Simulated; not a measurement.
# Simulated STM of Hf(0001)-(√3×√3)R30°-Cl, fcc site, part 2 of 3

What would an STM show on Hf(0001)-(√3×√3)R30°-Cl, fcc site at several biases?

Plane-wave DFT, LDA, built-in PAW (the session's first sound run).

So far, work function, upper face (eV): step 2 (relaxing the slab) 4.15.

### 3. Images and spectra

This step: plane-wave DFT, LDA, built-in PAW; Tersoff-Hamann images.

In the Tersoff-Hamann model the current follows the density of the states between the Fermi level and the bias, at the tip's place. That density is a faint tail, so the mesh is dense, empty bands are added and converged tightly, and narrow windows give the spectrum.

Contents of input.yaml:

```yaml
crystal:
  lattice:
    - [5.5425625842, 0.0, 0.0]
    - [2.7712812921, 4.8, 0.0]
    - [0.0, 0.0, 26.7305330047]
  atoms:
    - { symbol: Hf, position: [0.0, 0.3333333333, 0.3179884216] }
    - { symbol: Hf, position: [0.3333333333, 0.6666666667, 0.3179884216] }
    - { symbol: Hf, position: [0.6666666667, 0.0, 0.3179884216] }
    - { symbol: Hf, position: [1.7e-09, 0.0, 0.4126816326] }
    - { symbol: Hf, position: [0.3333333333, 0.3333333317, 0.4126816326] }
    - { symbol: Hf, position: [0.666666665, 0.6666666683, 0.4126816326] }
    - { symbol: Hf, position: [0.0046887648, 0.3286445685, 0.5063673291] }
    - { symbol: Hf, position: [0.3333333333, 0.6713554315, 0.5063673291] }
    - { symbol: Hf, position: [0.6619779018, 0.0, 0.5063673291] }
    - { symbol: Hf, position: [-0.012923705, 0.0, 0.5925842384] }
    - { symbol: Hf, position: [0.3333333333, 0.3462570384, 0.5925842384] }
    - { symbol: Hf, position: [0.6795903717, 0.6537429616, 0.5925842384] }
    - { symbol: Cl, position: [0.3333333333, 1.0, 0.6562550161] }
kpoints:
  mp_grid: { grid: [12, 12, 1] }
hamiltonian:
  xc: lda
scf:
  occupations: { method: fermi_dirac, width: 0.05 }
  convergence: { dr2_threshold: 1.0e-09 }
  n_extra_bands: 26
efield:
  axis: 3
  dipole_correction: true
  ramp_position: 0.97
  ramp_width: 0.06
output:
  band_densities:
    - { e_range: [-0.1, 0] }
    - { e_range: [-0.5, 0] }
    - { e_range: [-1.0, 0] }
    - { e_range: [0, 0.1] }
    - { e_range: [0, 0.5] }
    - { e_range: [0, 1.0] }
    - { e_range: [-2.0, -1.8] }
    - { e_range: [-1.8, -1.6] }
    - { e_range: [-1.6, -1.4] }
    - { e_range: [-1.4, -1.2] }
    - { e_range: [-1.2, -1.0] }
    - { e_range: [-1.0, -0.8] }
    - { e_range: [-0.8, -0.6] }
    - { e_range: [-0.6, -0.4] }
    - { e_range: [-0.4, -0.2] }
    - { e_range: [-0.2, 0.0] }
    - { e_range: [0.0, 0.2] }
    - { e_range: [0.2, 0.4] }
    - { e_range: [0.4, 0.6] }
    - { e_range: [0.6, 0.8] }
    - { e_range: [0.8, 1.0] }
    - { e_range: [1.0, 1.2] }
    - { e_range: [1.2, 1.4] }
    - { e_range: [1.4, 1.6] }
    - { e_range: [1.6, 1.8] }
    - { e_range: [1.8, 2.0] }
  band_residual_tolerance: 0.0001
  dos: { projected: true, e_range: [-5, 4] }
  write_potential: true
  write_density: true
  volumetric_format: npy
```

Started as:

```
$ dft run input.yaml --threads 4 --pin off --max-ram 6144MiB --backend cpu --events-out ev --progress --plain --runs-dir out
```

Numbers of over 12 decimals in the logs are rounded to 6 here.

What it wrote:

```text
[...]
Crystal: 13 atoms, lattice volume = 711.147 Å³
Basis set: ecut = 420 eV, 13961 PW (Γ)
Bands: 186, of which v1, the nominal top of the filled ones, is band 160 counted from 1 (159 counted from 0)
Symmetry: 6 space group operations
[...]
k-points: 19 of 144 (time reversal used)
[...]
SCF iter   1: F=—  HF=-186763.219540 eV  |F-HF|=—  |Δ(HF+E_count)|=         —  Δρ=8.92e-3  dr2=1.72e1  ethr=1.77e-3  p=0.092 e·Å  D=2.35e-2 V/Å  ΔV_dip=-0.63 eV  dr2_dipole=4.88e0  V_vac-E_F(+/−)=4.26/4.89 eV  ⟨swp⟩=6.2  Hψ=12701  notcnv=0  defer=34
[...]
SCF iter  13: F=-186762.899662 eV  HF=-186762.899662 eV  |F-HF|=1.75e-10  |Δ(HF+E_count)|=  1.16e-10  Δρ=1.06e-7  dr2=1.48e-10  ethr=1.00e-12  p=0.064 e·Å  D=1.63e-2 V/Å  ΔV_dip=-0.44 eV  dr2_dipole=2.46e-13  V_vac-E_F(+/−)=4.15/4.58 eV  ⟨swp⟩=3.1  Hψ=7571  notcnv=0
SCF 1 converged in 13 iterations: F = -186762.899662 eV  dr2 = 1.48e-10
[...]
NSCF: frozen V_eff on 19 k-points
efield: sawtooth ramp at fractional position 0.9700 (kept from the solve that this one continues, or follows in the run), width 0.0600; the density the first Hamiltonian is built on has a dipole p = 0.064 e·Å; the dipole correction subtracts the counter field D = 1.63e-2 V/Å, which shifts the + side's vacuum level by -0.44 eV against the − side's; the planar-averaged density in the ramp window peaks in size at 3.8e-7 e/Å³
[...]
SCF converged after 13 iterations
Free energy (F): -186762.899662 eV
[...]
Internal energy: -186762.745993 eV  (E = F + TS)
E sigma→0 (E₀):  -186762.822827 eV
Entropy (-TS):   -0.153669 eV (-11.821 meV/atom)
Fermi energy:    5.051729 eV
Dipole field:    D = 0.016294 V/Å  (p = 0.064037 e·Å, saw-weighted, corrected)
Work function:   Φ+ = 4.1475 eV   Φ− = 4.5831 eV
[...]
--- Band table (eV; the first three rows and the last of 19) ---
  k-point 0: bands = [... 156 lower, 5.0353, 5.1362, 5.1404, 5.1404, 5.2136, 5.2270, 5.2592, 5.4696, ... 22 higher]
  k-point 1: bands = [... 156 lower, 4.9512, 5.0321, 5.0903, 5.1293, 5.2552, 5.3105, 5.3604, 5.5450, ... 22 higher]
  k-point 2: bands = [... 156 lower, 4.8424, 4.9737, 5.0097, 5.0647, 5.2867, 5.4245, 5.4746, 5.4974, ... 22 higher]
  k-point 18: bands = [... 156 lower, 4.4303, 4.9865, 4.9865, 5.0645, 5.1341, 5.1341, 5.6253, 5.6487, ... 22 higher]
--- Band densities, each state counted as filled ---
  window                                       electrons  max residual (eV)  cut levels
  e_range: [-0.1, 0]                            1.916667             2.6e-6           0
  e_range: [-0.5, 0]                            6.930556             2.6e-6           0
  e_range: [-1, 0]                             15.750000             2.6e-6           0
  e_range: [0, 0.1]                             2.416667             1.5e-5           0
  e_range: [0, 0.5]                             7.944444             2.9e-5           0
  e_range: [0, 1]                              16.180556             4.5e-5           0
  e_range: [-2, -1.8]                           1.388889             1.7e-6           0
  e_range: [-1.8, -1.6]                         0.611111             1.6e-6           0
  e_range: [-1.6, -1.4]                         2.736111             1.8e-6           0
  e_range: [-1.4, -1.2]                         2.444444             1.7e-6           0
  e_range: [-1.2, -1]                           3.111111             1.6e-6           0
  e_range: [-1, -0.8]                           5.208333             2.0e-6           0
  e_range: [-0.8, -0.6]                         2.736111             1.6e-6           0
  e_range: [-0.6, -0.4]                         1.875000             1.5e-6           0
  e_range: [-0.4, -0.2]                         2.583333             2.1e-6           0
  e_range: [-0.2, 0]                            3.347222             2.6e-6           0
  e_range: [0, 0.2]                             3.194444             1.9e-5           0
  e_range: [0.2, 0.4]                           2.972222             2.9e-5           0
  e_range: [0.4, 0.6]                           3.861111             4.1e-5           0
  e_range: [0.6, 0.8]                           2.930556             2.2e-5           0
  e_range: [0.8, 1]                             3.222222             4.5e-5           0
  e_range: [1, 1.2]                             5.041667             1.5e-5           0
  e_range: [1.2, 1.4]                           5.027778             5.4e-6           0
  e_range: [1.4, 1.6]                           2.833333             4.9e-6           0
  e_range: [1.6, 1.8]                           2.291667             3.9e-6           0
  e_range: [1.8, 2]                             3.750000             4.4e-6           0
```

Run time: 3.8 min. Hardware: 4 threads of Arm Neoverse V2, shared host; peak memory 4.4 GiB.

This step gave:

| Property | Result |
| --- | --- |
| energy at zero smearing | -186762.8228 eV |
| work function, upper face | 4.148 eV |
| work function, lower face | 4.583 eV |
| dipole along the normal | 0.06404 e·Å |
| decay constant at -0.1 V | 1.183 Å⁻¹ |
| decay constant at -0.5 V | 1.179 Å⁻¹ |
| decay constant at -1 V | 1.203 Å⁻¹ |
| decay constant at +0.1 V | 1.149 Å⁻¹ |
| decay constant at +0.5 V | 1.109 Å⁻¹ |
| decay constant at +1 V | 1.075 Å⁻¹ |
| step between the vacuum levels | -0.4355 eV |

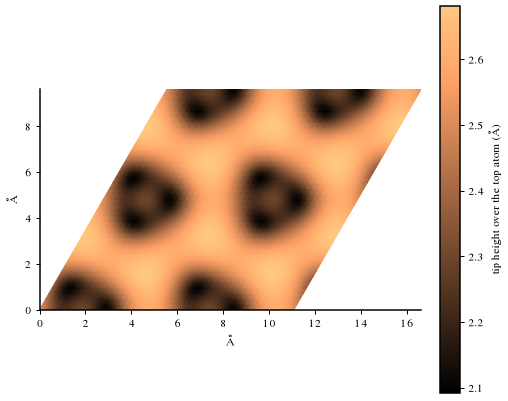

Tip height over the top atom over a1 and a2. Constant current at the density 6.203e-05 e/Å^3, sample bias +0.5 V. The cell is repeated, with its origin at the lower left corner.

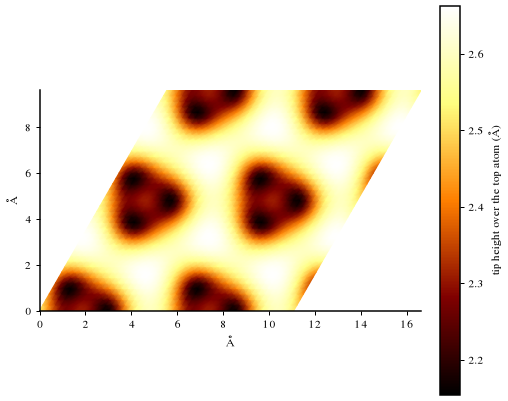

Tip height over the top atom over a1 and a2. Constant current at the density 1.006e-04 e/Å^3, sample bias +1 V. The cell is repeated, with its origin at the lower left corner.

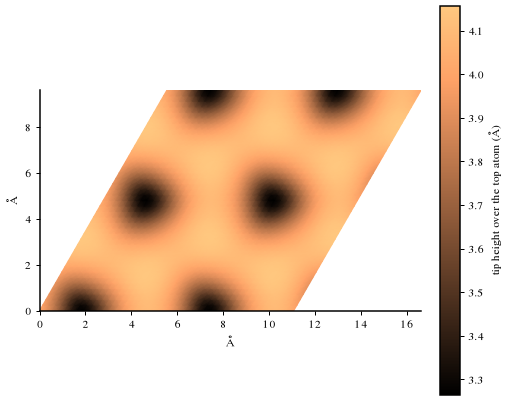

Tip height over the top atom over a1 and a2. Constant current at the density 3.270e-07 e/Å^3, sample bias -0.1 V. The cell is repeated, with its origin at the lower left corner.

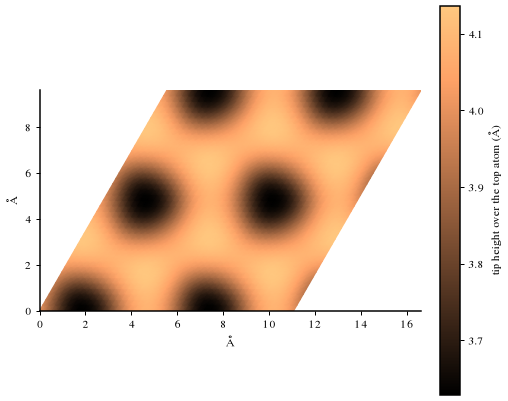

Tip height over the top atom over a1 and a2. Constant current at the density 1.697e-06 e/Å^3, sample bias -1 V. The cell is repeated, with its origin at the lower left corner.

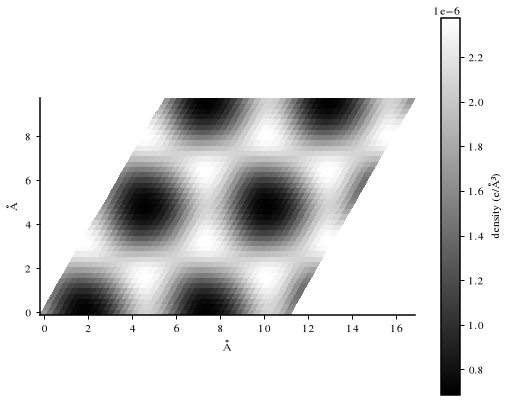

Density over a1 and a2. Constant height 4 Å over the top atom, sample bias -1 V. The cell is repeated, with its origin at the lower left corner.

Local density of states 4 A over the top atom against energy, zero at the Fermi level; values in e/(Å³ eV):

```tsv
energy (eV)	mean over the cell	over Cl (atom 13)	over Hf (atom 10)
-1.90	1.7e-7	5.7e-7	1.5e-7
-1.70	3.0e-8	7.4e-8	2.7e-8
-1.50	2.7e-7	9.6e-7	2.2e-7
-1.30	2.0e-7	4.8e-7	1.9e-7
-1.10	2.5e-7	2.7e-7	2.4e-7
-0.90	6.2e-7	6.1e-7	5.6e-7
-0.70	8.3e-7	8.7e-7	8.1e-7
-0.50	1.5e-6	4.2e-7	1.5e-6
-0.30	2.5e-6	7.8e-7	2.5e-6
-0.10	3.0e-6	7.4e-7	3.0e-6
-0.05	3.3e-6	7.5e-7	3.3e-6
0.05	9.3e-6	5.0e-6	9.5e-6
0.10	5.4e-6	2.8e-6	5.5e-6
0.30	3.0e-6	1.2e-6	3.0e-6
0.50	4.4e-6	2.0e-6	4.3e-6
0.70	2.1e-6	1.5e-6	2.1e-6
0.90	4.1e-6	2.3e-6	4.4e-6
1.10	6.3e-6	4.7e-6	6.8e-6
1.30	1.6e-5	1.5e-5	1.7e-5
1.50	1.1e-5	1.0e-5	1.1e-5
1.70	8.6e-6	5.3e-6	8.7e-6
1.90	1.3e-5	7.1e-6	1.4e-5
```

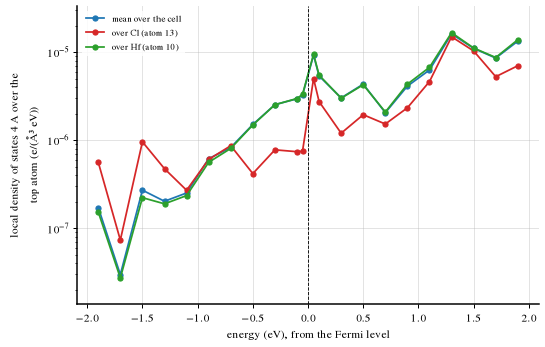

Local density of states 4 A over the top atom, plotted against energy.

States from -0.1 to 0 eV. Table of planar mean of the window's density by height over the top atom:

```tsv
height over the top atom (Å)	planar mean of the window's density (e/Å³)
1.50	1.3e-4
1.75	6.9e-5
2.00	3.8e-5
2.25	2.1e-5
2.50	1.2e-5
2.75	6.4e-6
3.00	3.5e-6
3.25	1.9e-6
3.50	1.1e-6
3.75	5.9e-7
4.00	3.3e-7
4.25	1.8e-7
4.50	1.0e-7
4.75	5.6e-8
5.00	3.1e-8
5.25	1.7e-8
5.50	9.7e-9
5.75	5.4e-9
6.00	3.0e-9
6.25	1.7e-9
6.50	9.1e-10
6.75	4.8e-10
7.00	2.5e-10
7.25	1.3e-10
```

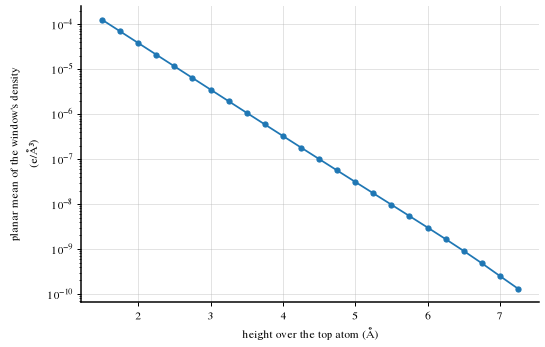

Planar mean of the window's density against height over the top atom.

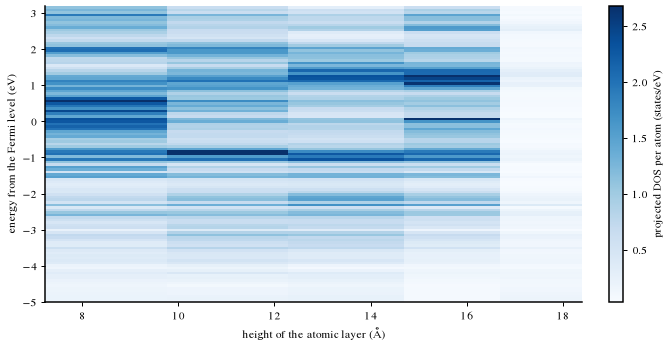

Projected DOS per atom over height of the atomic layer and energy from the Fermi level. Layers: Hf3 Hf3 Hf3 Hf3 Cl from below.

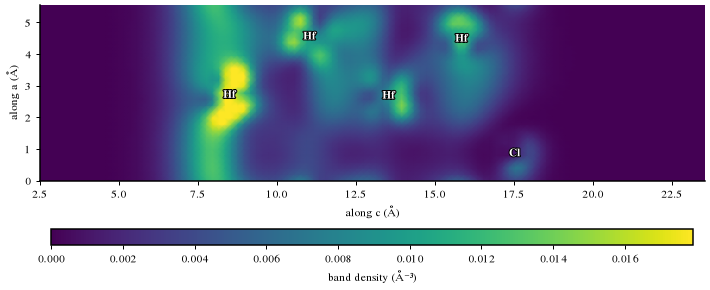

Band density in the ca plane at fractional y = 0.000, with atoms of Hf and Cl within 0.2 Å of it. The map starts off the cell's origin, so that atoms lie inside it. The far vacuum is left out of the map.

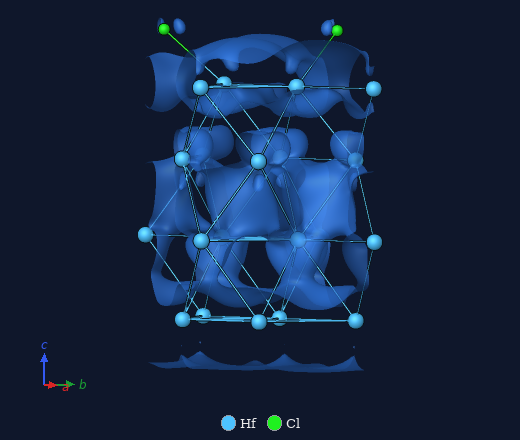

Surface of band density = 0.0054 Å⁻³, which holds about 70 % of the integral of its size.

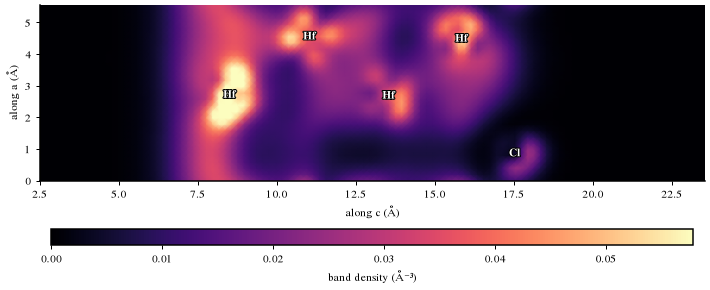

Band density in the ca plane at fractional y = 0.000, with atoms of Hf and Cl within 0.2 Å of it. The map starts off the cell's origin, so that atoms lie inside it. The far vacuum is left out of the map.

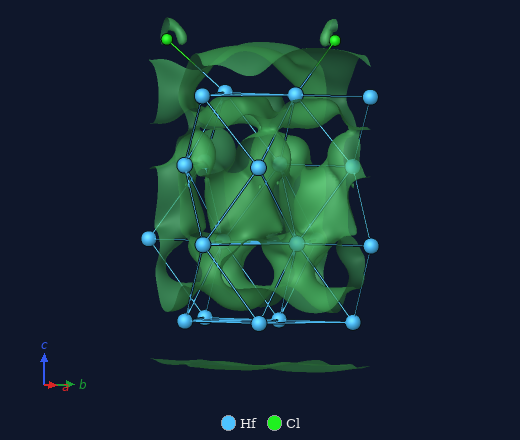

Surface of band density = 0.019 Å⁻³, which holds about 70 % of the integral of its size.

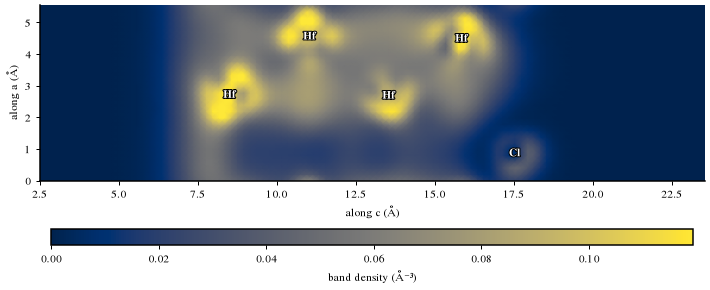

Band density in the ca plane at fractional y = 0.000, with atoms of Hf and Cl within 0.2 Å of it. The map starts off the cell's origin, so that atoms lie inside it. The far vacuum is left out of the map.

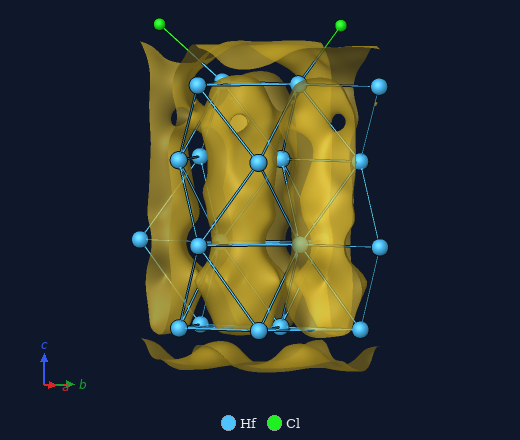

Surface of band density = 0.048 Å⁻³, which holds about 70 % of the integral of its size.

By hand: a state at energy E under a flat barrier decays with κ = 0.512 √(barrier in eV) Å⁻¹. For the window at +0.1 V the mean barrier is 4.15 − (+0.05) = 4.10 eV, so κ = 1.04 Å⁻¹ for states at the zone centre; the fit gives 1.15 Å⁻¹. It is larger, as for states with momentum along the surface, which decay faster.

Over the biases and setpoints the corrugation runs from 0.42 to 0.90 Å.

### 4. Another functional: hamiltonian.xc = "r2scan"

This step: plane-wave DFT, r2SCAN, built-in PAW; Tersoff-Hamann images, but for the change named below.

The geometry is kept and the functional is r2SCAN; other changes against the main runs: but for the change named below files and cutoff 420 → 500.

input.yaml, the sections that differ from step 3:

```yaml
hamiltonian:
  xc: r2scan
output:
  band_densities: [{ e_range: [-0.5, 0] }, { e_range: [0, 0.5] }]
  write_potential: true
  write_density: true
  volumetric_format: npy
# crystal, kpoints, scf, efield: as in step 3
```

What it wrote:

```text
[...]
Crystal: 13 atoms, lattice volume = 711.147 Å³
Basis set: ecut = 500 eV, 18055 PW (Γ), exchange–correlation on 180×180×800 points (64 copies of the dense FFT grid, shifted against one another)
Bands: 186, of which v1, the nominal top of the filled ones, is band 160 counted from 1 (159 counted from 0)
Symmetry: 6 space group operations
[...]
k-points: 19 of 144 (time reversal used)
[...]
SCF iter   1: F=—  HF=-189877.535030 eV  |F-HF|=—  |Δ(HF+E_count)|=         —  Δρ=9.10e-3  dr2=1.32e1  dr2_τ=2.55e-1  ethr=1.77e-3  p=0.092 e·Å  D=2.35e-2 V/Å  ΔV_dip=-0.63 eV  dr2_dipole=3.22e0  V_vac-E_F(+/−)=4.00/4.63 eV  ⟨swp⟩=6.1  Hψ=12577  notcnv=0  defer=48
[...]
SCF iter  14: F=-189877.375487 eV  HF=-189877.375487 eV  |F-HF|=5.82e-10  |Δ(HF+E_count)|=   2.59e-9  Δρ=2.39e-7  dr2=6.01e-10  dr2_τ=4.17e-11  ethr=1.00e-12  p=0.093 e·Å  D=2.38e-2 V/Å  ΔV_dip=-0.64 eV  dr2_dipole=5.08e-12  V_vac-E_F(+/−)=3.90/4.54 eV  ⟨swp⟩=14.1  Hψ=13013  notcnv=0
SCF 1 converged in 14 iterations: F = -189877.375487 eV  dr2 = 6.01e-10
[...]
WARN: The input density's exchange-correlation potential varies sharply where the density is thin. Do not read a vacuum level from v_tot or v_xc, or from such a field of the output density. On a cell that repeats whose density bears no net charge and no dipole along the vacuum's axis use v_es (v_loc + v_h of the components); under efield.dipole_correction with no amplitude use v_es + v_field, which holds any external [...]
SCF converged after 14 iterations
Free energy (F): -189877.375487 eV
[...]
Internal energy: -189877.236894 eV  (E = F + TS)
E sigma→0 (E₀):  -189877.306191 eV
Entropy (-TS):   -0.138594 eV (-10.661 meV/atom)
Fermi energy:    5.258303 eV
Dipole field:    D = 0.023787 V/Å  (p = 0.093484 e·Å, saw-weighted, corrected)
Work function:   Φ+ = 3.9027 eV   Φ− = 4.5386 eV
[...]
--- Band table (eV; the first three rows and the last of 19) ---
  k-point 0: bands = [... 156 lower, 5.1825, 5.2865, 5.2865, 5.3159, 5.3520, 5.4195, 5.4261, 5.7796, ... 22 higher]
  k-point 1: bands = [... 156 lower, 5.1400, 5.2046, 5.2690, 5.2949, 5.4282, 5.4810, 5.4972, 5.7801, ... 22 higher]
  k-point 2: bands = [... 156 lower, 5.0228, 5.1853, 5.2064, 5.2785, 5.4772, 5.5923, 5.6170, 5.6880, ... 22 higher]
  k-point 18: bands = [... 156 lower, 4.5302, 5.1289, 5.1289, 5.2227, 5.3094, 5.3094, 5.9601, 5.9601, ... 22 higher]
--- Band densities, each state counted as filled ---
  window                                       electrons  max residual (eV)  cut levels
  e_range: [-0.5, 0]                            6.458333             3.0e-6           0
  e_range: [0, 0.5]                             7.222222             3.8e-5           0
```

Wall time 2.9 min (4 threads); peak memory 5.3 GiB.

This step gave:

| Property | Result |
| --- | --- |
| energy at zero smearing | -189877.3062 eV |
| work function, upper face | 3.903 eV |
| work function, lower face | 4.539 eV |
| dipole along the normal | 0.09348 e·Å |
| decay constant at -0.5 V | 1.167 Å⁻¹ |
| decay constant at +0.5 V | 1.090 Å⁻¹ |
| step between the vacuum levels | -0.6358 eV |

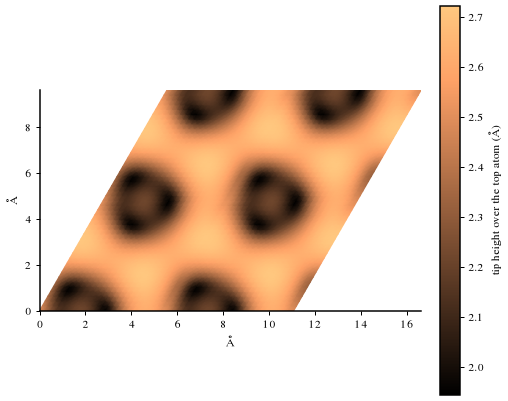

Tip height over the top atom over a1 and a2. Constant current at the density 4.340e-05 e/Å^3, sample bias -0.5 V. The cell is repeated, with its origin at the lower left corner.

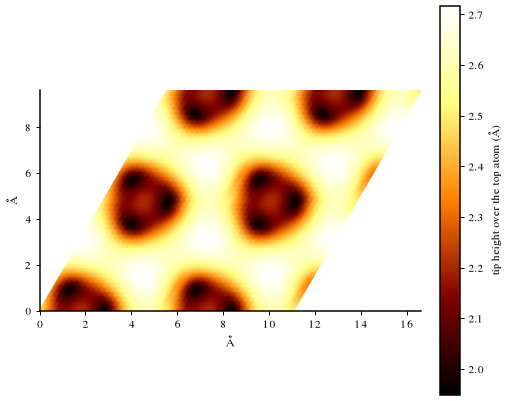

Tip height over the top atom over a1 and a2. Constant current at the density 6.027e-05 e/Å^3, sample bias +0.5 V. The cell is repeated, with its origin at the lower left corner.

The work function comes to 3.90 eV, -0.24 eV from the first level.

(Continued in part 3 of 3.)

[Logs are printed without paths, hosts, clocks, repeated set-up lines and the standing remarks that a program may print on its own settings, such as how far it seeks lower states.]

[Hosts, paths, dates, database ids (printed as entryN), source tags and the programs' standing remarks are cut or masked in the printed files.]
